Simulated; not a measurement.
# Cooling Ta2O5 (98 atoms) from the melt by DFT dynamics, part 4 of 5

Aim: cool Ta2O5 (98 atoms) from the melt with forces from DFT, and see what structure freezes in.

Kohn-Sham DFT, PBE, PAW (set soft_2), plane waves.

The cell: 70 O and 28 Ta. Sampling is at Γ alone, for a cell whose shortest periodic width is 11 Å. Spin–orbit coupling is left out.

So far, density (g/cm³): step 5 (structure statistics late in the run) 7.49.

## 8. Local order late in the run

The g(r) is a mean over the second half; what follows it is taken at the last frame.

Density 7.49 g/cm³, 14.00 Å³ an atom.

Mean of 14 frames. g(r), total and by pair (bins of 0.2 Å):

```csv
r (Å),total,O-O,O-Ta,Ta-Ta
1.70,0.06,0.00,0.14,0.00
1.90,2.85,0.00,7.00,0.00
2.10,1.40,0.00,3.43,0.00
2.30,0.30,0.11,0.60,0.00
2.50,0.85,1.59,0.10,0.00
2.70,1.35,2.58,0.08,0.00
2.90,1.27,2.42,0.08,0.13
3.10,0.76,1.26,0.14,0.67
3.30,0.65,0.76,0.35,1.47
3.50,0.80,0.69,0.70,1.98
3.70,0.99,0.68,0.96,3.08
3.90,1.15,0.97,1.25,1.69
4.10,1.06,0.82,1.43,0.71
4.30,1.01,0.69,1.56,0.35
4.50,1.01,0.66,1.52,0.59
4.70,1.06,0.91,1.30,0.75
4.90,1.01,1.10,0.97,0.71
5.10,1.08,1.27,0.81,1.15
5.30,1.03,1.23,0.74,1.20
5.50,0.97,1.15,0.73,1.03
```

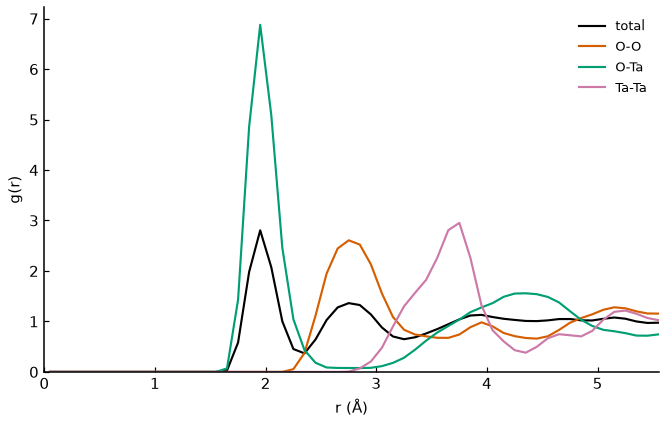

Pair distribution functions, lightly smoothed.

Bonds by pair of elements; cutoffs follow the first minimum of g(r), held within bounds set by covalent radii, and pairs that aren't listed don't count as bonded:

```
pair A-B  cutoff (Å)  bonds  mean length (Å)  spread (Å)  shortest (Å)  B about A  A about B
    O-Ta        2.76    162             2.01       0.151          1.78       2.31       5.79
```

How many atoms have how many bonded neighbours:

```csv
element,mean,2,3,5,6,7
O,2.31,48,22,0,0,0
Ta,5.79,0,0,9,16,3
```

For some of the pairs, g(r) has its first main peak near 2.8 Å (O-O), 1.9 Å (O-Ta) and 3.7 Å (Ta-Ta). With the cutoffs above, 69 % of O atoms have 2 and 57 % of Ta atoms have 6 bonded neighbours.

## 9. Cell and atoms relaxed

The cell is relaxed with the atoms, since the starting lattice needn't suit this functional.

File input.yaml:

```yaml
crystal:
  lattice:
    - [11.1116, 0.0, 0.0]
    - [0.0, 11.1116, 0.0]
    - [0.0, 0.0, 11.1116]
  atoms:
    - { symbol: O, position: [0.16178, 0.96439, 0.24716] }
    - { symbol: O, position: [0.4538, 0.88754, 0.43154] }
    - { symbol: O, position: [0.02788, 0.45832, 0.25239] }
    - { symbol: O, position: [0.25672, 0.76098, 0.01784] }
    [... 88 atom lines left out ...]
    - { symbol: Ta, position: [0.8744, 0.69271, 0.03816] }
    - { symbol: Ta, position: [0.86687, 0.51309, 0.27617] }
    - { symbol: Ta, position: [0.50438, 0.5374, 0.91118] }
    - { symbol: Ta, position: [0.18501, 0.60455, 0.9775] }
    - { symbol: Ta, position: [0.82319, 0.12728, 0.00083] }
    - { symbol: Ta, position: [0.29517, 0.89829, 0.92138] }
kpoints:
  mp_grid: { grid: [1, 1, 1] }
hamiltonian:
  xc: pbe
scf:
  occupations: { method: fermi_dirac, width: 0.05 }
output:
  forces: true
relax:
  f_tol: 0.05
  max_steps: 150
  cell: {}
```

Launch:

```console
$ dft run input.yaml --threads 32 --pin off --max-ram 143360MiB --backend cuda --events-out ev --progress --plain --runs-dir out
```

Numbers of over 12 decimals in the logs are rounded to 6 here.

What it wrote:

```text
[...]
Crystal: 98 atoms, lattice volume = 1371.923 Å³
Basis set: ecut = 420 eV, 26865 PW (Γ), exchange–correlation on 150×150×150 points (8 copies of the dense FFT grid, shifted against one another)
Bands: 490, of which v1, the nominal top of the filled ones, is band 392 counted from 1 (391 counted from 0)
Symmetry: 1 space group operations
[...]
k-points: 1
[...]
SCF iter   1: F=—  HF=-317913.798397 eV  |F-HF|=—  |Δ(HF+E_count)|=         —  Δρ=5.15e-3  dr2=2.61e-1  ethr=1.77e-3  ⟨swp⟩=6.0  Hψ=1809  notcnv=0  defer=38
[...]
SCF iter   2: F=—  HF=-317913.774179 eV  |F-HF|=—  |Δ(HF+E_count)|=   2.42e-2  Δρ=2.61e-3  dr2=5.30e-2  ethr=3.33e-5  ⟨swp⟩=2.0  Hψ=702  notcnv=0  defer=41
[...]
SCF iter  11: F=-317913.781919 eV  HF=-317913.781919 eV  |F-HF|=2.33e-8  |Δ(HF+E_count)|=   3.21e-8  Δρ=1.84e-6  dr2=4.74e-8  ethr=1.28e-11  ⟨swp⟩=4.0  Hψ=1374  notcnv=0
SCF 1 converged in 11 iterations: F = -317913.781919 eV  dr2 = 4.74e-8
[...]
relax step   1: F+E_penalty+E_count = -317913.78191888 eV  Δ(F+E_penalty+E_count) = +0.000e0 eV  max|allowed force component| = 2.404e0 eV/Å  Δτ_max = 0.0000 Å  P = +1.955 GPa  Ω = 1371.923 Å³  (11 SCF iters, dr2 threshold 1.00e-7 eV, accepted)
[... from here on, the SCF cycles and remarks between the steps are left out ...]
relax step   2: F+E_penalty+E_count = -317916.83870504 eV  Δ(F+E_penalty+E_count) = -3.057e0 eV  max|allowed force component| = 7.914e-1 eV/Å  Δτ_max = 0.1952 Å  P = -0.806 GPa  Ω = 1394.362 Å³  energy of the carried Pulay correction = -8.452e-2 eV  (9 SCF iters, dr2 threshold 9.80e-6 eV, accepted)
relax step   8: F+E_penalty+E_count = -317918.18372679 eV  Δ(F+E_penalty+E_count) = -1.253e-1 eV  max|allowed force component| = 2.631e-1 eV/Å  Δτ_max = 0.2000 Å  P = +0.057 GPa  Ω = 1411.524 Å³  energy of the carried Pulay correction = -1.483e-1 eV  (9 SCF iters, dr2 threshold 7.29e-6 eV, accepted)
relax step  14: F+E_penalty+E_count = -317918.25735182 eV  Δ(F+E_penalty+E_count) = -2.986e-3 eV  max|allowed force component| = 3.817e-2 eV/Å  Δτ_max = 0.0395 Å  P = +0.000 GPa  Ω = 1413.075 Å³  energy of the carried Pulay correction = -1.540e-1 eV  (7 SCF iters, dr2 threshold 9.79e-7 eV, accepted)
relax step  20: F+E_penalty+E_count = -317918.53037050 eV  Δ(F+E_penalty+E_count) = -1.842e-2 eV  max|allowed force component| = 2.444e-1 eV/Å  Δτ_max = 0.1644 Å  P = +0.154 GPa  Ω = 1424.350 Å³  energy of the carried Pulay correction = -4.433e-2 eV  (8 SCF iters, dr2 threshold 1.56e-6 eV, accepted)
relax step  26: F+E_penalty+E_count = -317918.61521749 eV  Δ(F+E_penalty+E_count) = +4.337e-2 eV  max|allowed force component| = 2.415e-1 eV/Å  Δτ_max = 0.2000 Å  P = -0.017 GPa  Ω = 1425.788 Å³  energy of the carried Pulay correction = -4.969e-2 eV  (11 SCF iters, dr2 threshold 3.32e-7 eV, rejected (line search))
relax step  31: F+E_penalty+E_count = -317918.67459374 eV  Δ(F+E_penalty+E_count) = -1.984e-3 eV  max|allowed force component| = 4.194e-2 eV/Å  Δτ_max = 0.0244 Å  P = +0.030 GPa  Ω = 1426.195 Å³  energy of the carried Pulay correction = -5.134e-2 eV  (12 SCF iters, accepted)
relax step  32: F+E_penalty+E_count = -317918.73167034 eV  Δ(F+E_penalty+E_count) = -5.708e-2 eV  max|allowed force component| = 4.174e-2 eV/Å  Δτ_max = 0.0000 Å  P = +0.051 GPa  Ω = 1426.195 Å³  stress off target by 1.11e-1 GPa  SCF on the basis re-selected at this cell (its energy is not comparable with the rows above)  (7 SCF iters)
relax step  33: F+E_penalty+E_count = -317918.73093082 eV  Δ(F+E_penalty+E_count) = +7.395e-4 eV  max|allowed force component| = 2.723e-2 eV/Å  Δτ_max = 0.0250 Å  P = +0.019 GPa  Ω = 1426.713 Å³  energy of the carried Pulay correction = -1.937e-3 eV  (9 SCF iters, dr2 threshold 3.07e-8 eV, accepted)
relax step  34: F+E_penalty+E_count = -317918.73362430 eV  Δ(F+E_penalty+E_count) = -2.693e-3 eV  max|allowed force component| = 2.725e-2 eV/Å  Δτ_max = 0.0000 Å  P = +0.020 GPa  Ω = 1426.713 Å³  stress off target by 4.62e-2 GPa  SCF on the basis re-selected at this cell (its energy is not comparable with the rows above)  (5 SCF iters)
[...]
SCF converged after 5 iterations
Free energy (F): -317918.733624 eV
[...]
Internal energy: -317918.733624 eV  (E = F + TS)
E sigma→0 (E₀):  -317918.733624 eV
Fermi energy:    7.816440 eV
[...]
--- Forces (eV/Å), atoms counted from 1 ---
[... 98 lines of forces left out ...]
  max |Σ_I F_I| component: 9.30e-6 eV/Å
--- Stress (GPa, compression-positive) ---
        0.005488       0.018537      -0.022575
        0.018537       0.033540       0.002733
       -0.022575       0.002733       0.020399
  P = ⅓ Tr σ = 0.0198 GPa (0.198 kbar)
--- Band table (eV) ---
[... left out ...]
--- Relaxed structure (31 steps of the walk, 25 accepted, 3 SCFs on fresh bases) ---
  F+E_penalty+E_count = -317918.73362430 eV   max|allowed force component| = 2.725e-2 eV/Å   (the final SCF, on the basis selected at the relaxed cell)
  cell:  # Å, volume = 1426.7129 Å³
    - [11.365573, 0.371927, -0.113407]
    - [0.371927, 11.213093, 0.063624]
    - [-0.113407, 0.063624, 11.208591]
  atoms:
[... 98 atom lines left out ...]
```

Elapsed: 21 s, on 1 × NVIDIA GB200 with 32 threads of Arm Neoverse V2, shared host; peak memory 1.4 GiB.

That memory is the host's.

The program notes that the band table was not solved further than the SCF left it.

Step by step (22 of 34):

```csv
step,energy less that of the first step (eV),largest force component (eV/Å),pressure (GPa),volume (Å³)
1,0.0000,2.4045,1.96,1371.92
3,-3.9297,2.8878,0.31,1390.44
4,-4.1688,0.8692,-0.11,1408.97
6,-4.2669,0.2991,0.02,1409.44
7,-4.2765,0.3414,-0.07,1414.62
9,-4.4136,0.2205,0.00,1414.47
10,-4.4496,0.3484,0.02,1413.44
12,-4.4327,0.4414,0.02,1411.07
14,-4.4754,0.0382,0.00,1413.08
15,-4.7313,0.0387,0.30,1413.08
17,-4.7163,0.0884,-0.23,1421.05
18,-4.7239,0.0687,-0.01,1420.87
20,-4.7485,0.2444,0.15,1424.35
21,-4.7652,0.3537,0.00,1427.40
23,-4.8456,0.1644,0.06,1426.89
25,-4.8767,0.0728,0.01,1425.95
26,-4.8333,0.2415,-0.02,1425.79
28,-4.8789,0.2353,-0.01,1426.58
29,-4.8907,0.0575,-0.03,1426.30
31,-4.8927,0.0419,0.03,1426.19
32*,-4.9498,0.0417,0.05,1426.19
34*,-4.9517,0.0273,0.02,1426.71
```

Relaxation steps marked * repeat the geometry before them on a plane-wave basis chosen anew for their cell, so energy and pressure can jump there. Other such steps can lie between the rows shown. The log counts 3 steps on a newly chosen plane-wave basis, not all of them marked here; energy and pressure can jump at such steps. Relaxation steps 12, 16, 22, 26, 28, 30 were tried and not accepted.

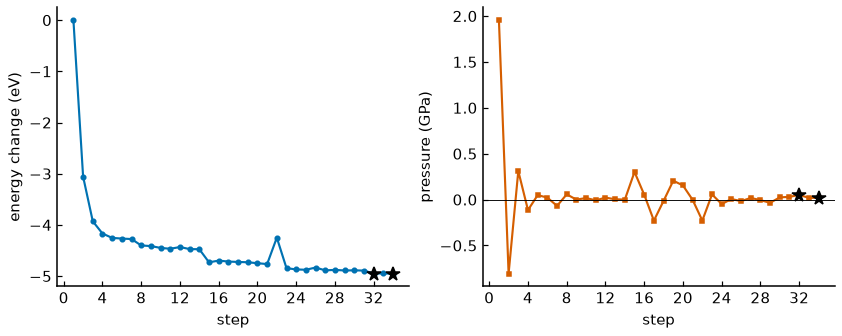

Energy and pressure along the relaxation. Stars mark steps on a basis chosen anew.

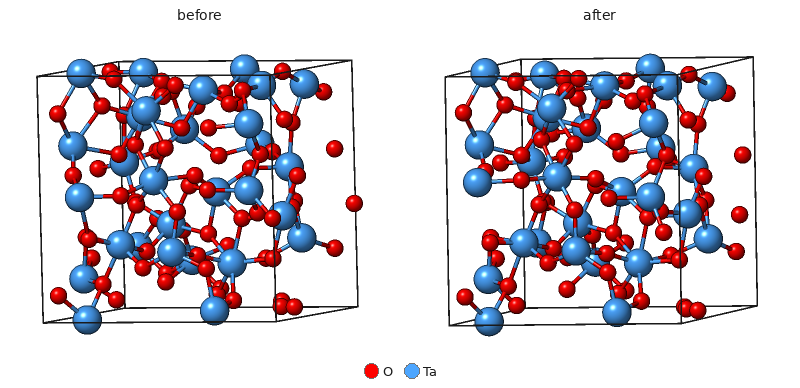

The structure before and after the relaxation, drawn at the same scale. Bonds to atoms that aren't drawn are left out.

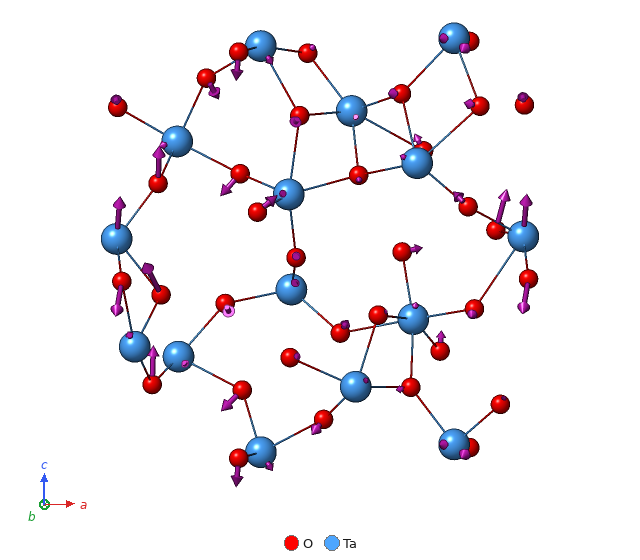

Displacements in the relaxation, exaggerated, measured against the changing cell; the longest in the cell stands for 1.05 Å. Drawn is a slice 4 Å thick, seen along the normal of the ac plane. Bonds to atoms that aren't drawn are left out.

```csv
cell as run,before,after,change
a (Å),11.112,11.372,+2.3 %
b (Å),11.112,11.219,+1.0 %
c (Å),11.112,11.209,+0.9 %
α (°),90.00,89.37,-0.7 %
β (°),90.00,91.14,+1.3 %
γ (°),90.00,86.23,-4.2 %
volume (Å³/atom),14.00,14.56,+4.0 %
```

The atoms that moved most (Å, as changes of fractional coordinates times the final cell):

```csv
atom,dx,dy,dz,length
O26,-0.364,-0.715,0.680,1.051
O61,-0.170,-0.788,-0.596,1.003
Ta78,0.030,-0.393,0.739,0.837
O17,0.187,-0.191,0.770,0.815
O32,0.000,-0.337,0.717,0.792
O43,0.025,0.030,0.696,0.697
O28,0.404,0.435,-0.229,0.637
O13,0.444,-0.141,-0.406,0.618
```

The relaxation changed the energy by -50.5 meV/atom, and atoms moved by 0.37 Å r.m.s., 1.1 Å at most.

## 10. Distances and neighbours after relaxation

Density 7.20 g/cm³, 14.56 Å³ an atom.

Pair distribution functions g(r), in bins of 0.2 Å:

| r (Å) | total | O-O | O-Ta | Ta-Ta |
| --- | --- | --- | --- | --- |
| 1.80 | 1.17 | 0.00 | 2.85 | 0.00 |
| 2.00 | 2.96 | 0.00 | 7.28 | 0.00 |
| 2.20 | 0.53 | 0.00 | 1.30 | 0.00 |
| 2.40 | 0.28 | 0.46 | 0.11 | 0.00 |
| 2.60 | 1.33 | 2.50 | 0.13 | 0.00 |
| 2.80 | 1.32 | 2.58 | 0.00 | 0.00 |
| 3.00 | 0.93 | 1.74 | 0.06 | 0.16 |
| 3.20 | 0.67 | 0.94 | 0.25 | 1.12 |
| 3.40 | 0.58 | 0.64 | 0.30 | 1.64 |
| 3.60 | 0.90 | 0.81 | 0.76 | 2.10 |
| 3.80 | 1.22 | 0.87 | 1.23 | 3.42 |
| 4.00 | 1.14 | 1.06 | 1.23 | 1.10 |
| 4.20 | 0.95 | 0.50 | 1.66 | 0.25 |
| 4.40 | 1.05 | 0.73 | 1.58 | 0.38 |
| 4.60 | 1.03 | 0.74 | 1.49 | 0.54 |
| 4.80 | 1.07 | 1.07 | 1.11 | 0.82 |
| 5.00 | 0.95 | 0.99 | 0.95 | 0.75 |
| 5.20 | 1.08 | 1.32 | 0.74 | 1.40 |
| 5.40 | 1.04 | 1.23 | 0.78 | 1.29 |

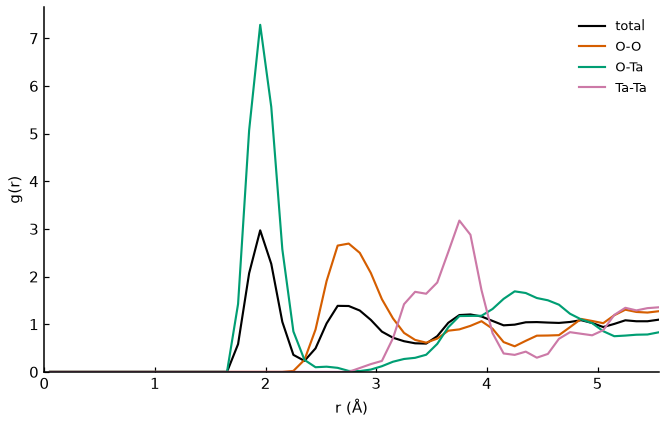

Pair distribution functions, lightly smoothed.

Bonds by pair of elements; cutoffs follow the first minimum of g(r), held within bounds set by covalent radii, and pairs that aren't listed don't count as bonded:

| pair A-B | cutoff (Å) | bonds | mean length (Å) | spread (Å) | shortest (Å) | B about A | A about B |
| --- | --- | --- | --- | --- | --- | --- | --- |
| O-Ta | 2.76 | 159 | 2 | 0.134 | 1.82 | 2.27 | 5.68 |

How many atoms have how many bonded neighbours:

```csv
element,mean,2,3,5,6,7
O,2.27,51,19,0,0,0
Ta,5.68,0,0,12,13,3
```

Bond angles, per cent of each kind in bins of 5°:

| angle (°) | O-Ta-O | Ta-O-Ta |
| --- | --- | --- |
| 60–65 | 0.3 | 0.0 |
| 65–70 | 2.4 | 0.0 |
| 70–75 | 4.5 | 0.0 |
| 75–80 | 9.3 | 0.0 |
| 80–85 | 11.1 | 0.0 |
| 85–90 | 10.8 | 2.8 |
| 90–95 | 11.9 | 0.9 |
| 95–100 | 10.1 | 3.7 |
| 100–105 | 5.8 | 13.0 |
| 105–110 | 4.0 | 9.3 |
| 110–115 | 3.7 | 5.6 |
| 115–120 | 2.4 | 2.8 |
| 120–125 | 1.3 | 3.7 |
| 125–130 | 1.3 | 3.7 |
| 130–135 | 2.9 | 5.6 |
| 135–140 | 1.3 | 12.0 |
| 140–145 | 4.0 | 2.8 |
| 145–150 | 1.1 | 11.1 |
| 150–155 | 1.8 | 9.3 |
| 155–160 | 2.6 | 4.6 |
| 160–165 | 2.4 | 4.6 |
| 165–170 | 2.6 | 3.7 |
| 170–175 | 2.1 | 0.9 |
| 175–180 | 0.3 | 0.0 |

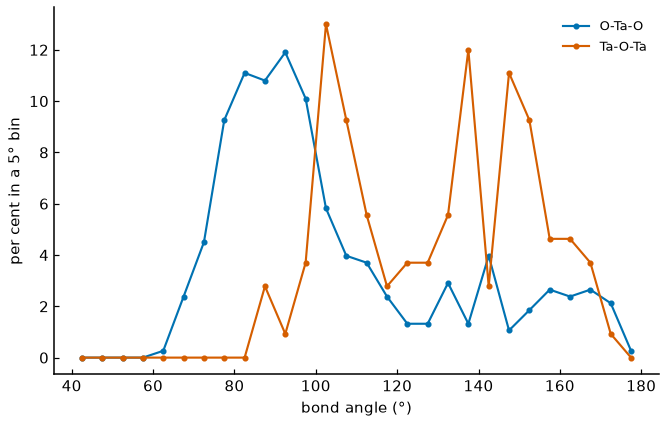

Distributions of the most common bond angles.

Bond angles (no mean is given where the spread exceeds 20°):

```
  angle  count  mean (°)  spread (°)
 O-Ta-O    378         -           -
Ta-O-Ta    108         -           -
```

Bond length by coordination (bonds to H left out):

| element | coordination | atoms | mean bond length (Å) |
| --- | --- | --- | --- |
| O | 2 | 51 | 1.94 |
| O | 3 | 19 | 2.11 |
| Ta | 5 | 12 | 1.94 |
| Ta | 6 | 13 | 2.02 |
| Ta | 7 | 3 | 2.08 |

First main peaks of g(r), for some of the pairs, lie near 2.8 Å (O-O), 1.9 Å (O-Ta) and 3.8 Å (Ta-Ta). Counting bonds as in the table, 73 % of O atoms have 2 and 46 % of Ta atoms have 6 bonded neighbours. Bonds at O atoms with 2 neighbours average 1.94 Å, against 2.11 Å at those with 3.

(Continued in part 5 of 5.)

[Logs are printed without paths, hosts, clocks, repeated set-up lines and the standing remarks that a program may print on its own settings, such as how far it seeks lower states.]

[Hosts, paths, dates, database ids (printed as entryN), source tags and the programs' standing remarks are cut or masked in the printed files.]
